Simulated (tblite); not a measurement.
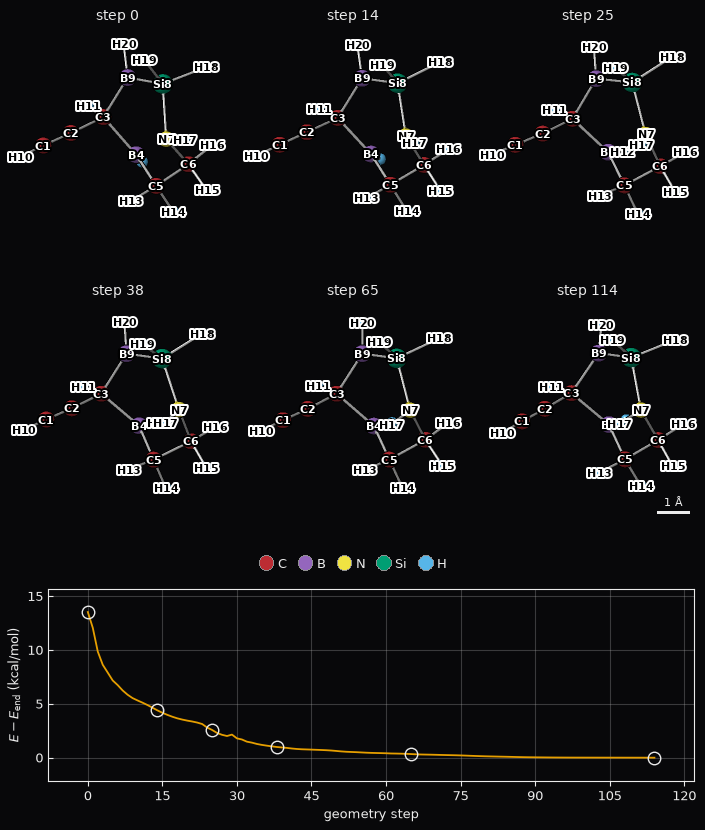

Frames of a relaxation of C5H11B2NSi, marked on the history of the run. Style: ball-and-stick. Shown at a tilt.

The calculation used GFN2-xTB geometry optimisation, gas phase in tblite 0.8.0. 

**Describe the path.**

After 114 geometry steps the energy has fallen by 13.5 kcal/mol. The largest move after the best rigid fit is that of H17, 1.20 Å. By element the largest moves are H 1.20 Å, C 0.42 Å, N 0.22 Å, B 0.18 Å, Si 0.11 Å. Some distances before and after: N7–Si8 1.799 → 1.738 Å, N7–H17 1.049 → 1.009 Å, B4–C5 1.610 → 1.574 Å, C6–N7 1.469 → 1.435 Å. Among the angles between lasting bonds that change: B4–C3–B9 111.1° → 99.1°, Si8–N7–H17 105.8° → 116.8°, C6–N7–Si8 111.8° → 121.2°. Among other motions, torsion angles change about C3–B4 by about 30°, B4–C5 by about 20°, Si8–B9 by about 20°. The run took 1.7 s on 1 thread of Arm Neoverse N1 (shared host). From step 0 to 14: H19 moves most (0.24 Å), energy −9.13 kcal/mol. From step 14 to 25: H12 moves most (0.33 Å), energy −1.82 kcal/mol. From step 25 to 38: H12 moves most (0.27 Å), energy −1.58 kcal/mol. From step 38 to 65: H17 moves most (0.32 Å), energy −0.66 kcal/mol. From step 65 to 114: H10 moves most (0.26 Å), energy −0.34 kcal/mol.
